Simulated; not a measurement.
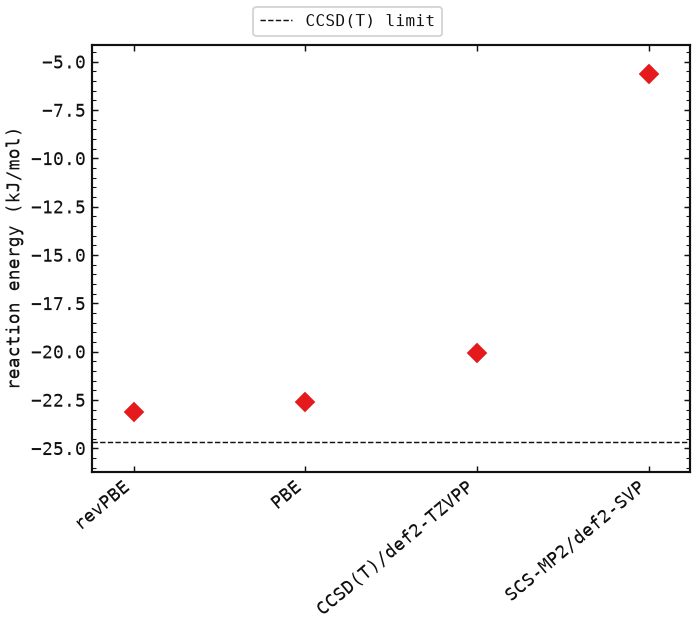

Electronic reaction energy of TiH₂O₂ClF ([OH][Ti]([OH])([F])[Cl]) + HCl (Cl) → TiHOCl₂F ([OH][Ti]([F])([Cl])[Cl]) + H₂O (O) (SMILES in brackets) at several levels (functionals in def2-TZVPP unless a basis is named), isolated molecules at PBE0-D4 triple-zeta geometries, minima by their frequencies, no zero-point or thermal terms. The line is frozen-core CCSD(T) at the basis limit (MP2 extrapolated from triple and quadruple zeta, plus CCSD(T) less MP2 in a smaller set). The distance of CCSD(T)/def2-TZVPP and SCS-MP2/def2-SVP to the limit includes basis error. The limit lies 4.6 kJ/mol from CCSD(T)/def2-TZVPP, so the line itself is uncertain by a part of that.

**What range do the values span, the line included?**

From −24.7 kJ/mol (CCSD(T) limit) to −5.6 kJ/mol (SCS-MP2/def2-SVP).

**Give the values.**

```tsv
level	kJ/mol	less CCSD(T) limit
revPBE	−23.1	1.6
PBE	−22.6	2.1
CCSD(T)/def2-TZVPP	−20.1	4.6
SCS-MP2/def2-SVP	−5.6	19.1
CCSD(T) limit	−24.7	0.0
```

Known limits of this run: no scalar relativity up to krypton; outer-core shells are correlated without core-valence functions, which makes the correlated values less sure.
